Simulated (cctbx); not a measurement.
# What bonding does to the structure factors of TiPt₃

TiPt₃ in the cubic space group Pm3̄m, a = 3.946 Å. Static structure factors of the conventional cell, from a PBE density from GPAW (a 450 eV cutoff and 6 × 6 × 6 k-points), are set against those of free spherical atoms at the same places. The geometry is the one relaxed with PBE.

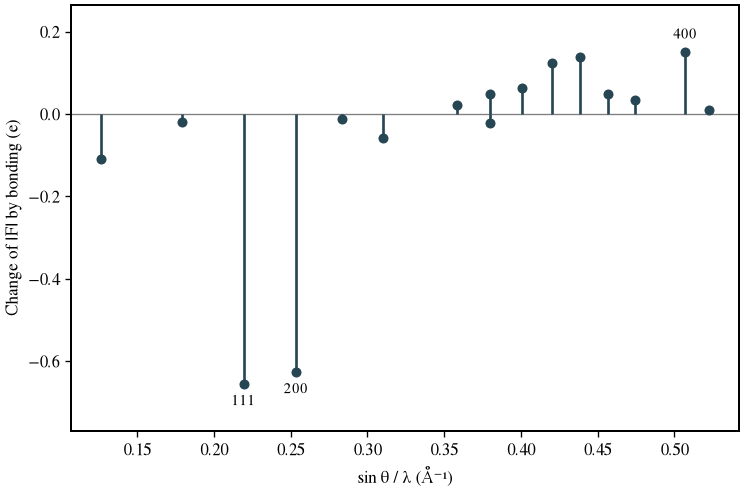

Among the reflections shown the largest change is on 111: |F| goes from 209.45 to 208.79 e, a change of −0.3 %. Past 0.36 Å⁻¹ no reflection shown changes by more than 0.15 e. Bonding rearranges the outer electrons, which are spread out and therefore scatter to small angles alone.

| reflection | d (Å) | free atoms (e) | crystal (e) | change (e) |
| --- | --- | --- | --- | --- |
| 100 | 3.946 | 53.66 | 53.55 | −0.110 |
| 110 | 2.791 | 51.29 | 51.27 | −0.019 |
| 111 | 2.279 | 209.45 | 208.79 | −0.655 |
| 200 | 1.973 | 200.48 | 199.85 | −0.626 |
| 210 | 1.765 | 46.14 | 46.12 | −0.012 |
| 211 | 1.611 | 44.88 | 44.82 | −0.059 |
| 220 | 1.395 | 175.31 | 175.33 | 0.023 |
| 221 | 1.315 | 41.83 | 41.81 | −0.021 |

The structure is taken as given: this run doesn't tell whether it is the form that the compound takes at room conditions.

Unless a measurement is named, the values are calculated.

Wall times in the study that this comes from, which may hold more runs than are used here (TiPt3), on shared hosts:

| program | run | level | atoms | k-mesh | cutoff | hardware | wall time |
| --- | --- | --- | --- | --- | --- | --- | --- |
| GPAW | SCF and density | PBE | 4 | 6×6×6 | 450 eV | 4 MPI ranks of Arm Neoverse N1 | 18 s |
| cctbx | structure factors | – | – | – | – | 1 thread of Arm Neoverse N1 | 0.53 s |

Each time is that of one step. Some steps read the files of earlier runs, which need not all be listed here.
